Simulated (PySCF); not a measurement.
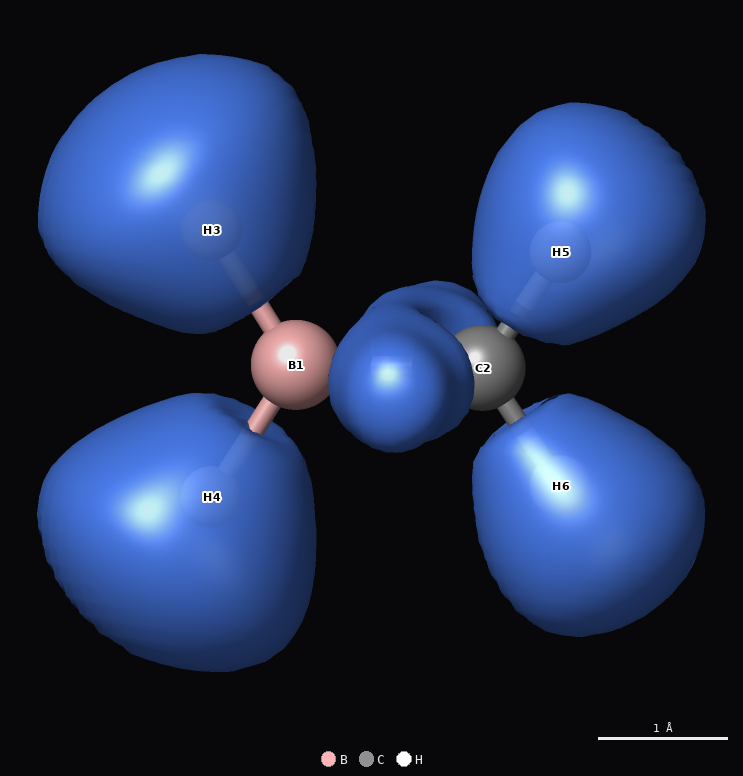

CH4B (SMILES B[CH2-]) (charge −1). Isosurface of the electron localisation function at 0.75 (blue), seen across its widest extent. Core shells and regions of very low density are left out.

Geometry: PBE0-D3(BJ)/ma-def2-SVP.

Method: DFT single point, gas phase, functional M06-2X (PySCF).

Input

```
{"job": {"kind": "sp", "xc": "M06-2X", "basis": "ma-def2-TZVP", "grid": 3}, "charge": -1, "multiplicity": 1}
B      0.860853     0.093797    -0.029982
C     -0.560179    -0.128543    -0.300320
H      1.623618    -0.826283     0.297125
H      1.382256     1.214792    -0.112889
H     -1.046434    -1.115844    -0.233466
H     -1.257782     0.673686    -0.592715
```

Launched as:

```sh
OMP_NUM_THREADS=1 python redox_run.py task.json out
```

Question: Where are the electrons localised?

Answer: At this value the surface marks out one region between bonded B–C atoms (shared pairs) and four regions around hydrogen nuclei.

Values along some short contacts:
C–B (1.46 Å): the ELF peaks at about 0.95 between the atoms (a covalent bond). C–H (1.10 Å): the ELF climbs to about 1 towards the hydrogen, as it does in any bond to H; a covalent bond by its length.

The PySCF run behind this (6 atoms in its input) needed 3 s of wall time on one thread of Intel Xeon Platinum 8581C, with a peak memory of 0.45 GiB. The host was shared, so the time is rough.
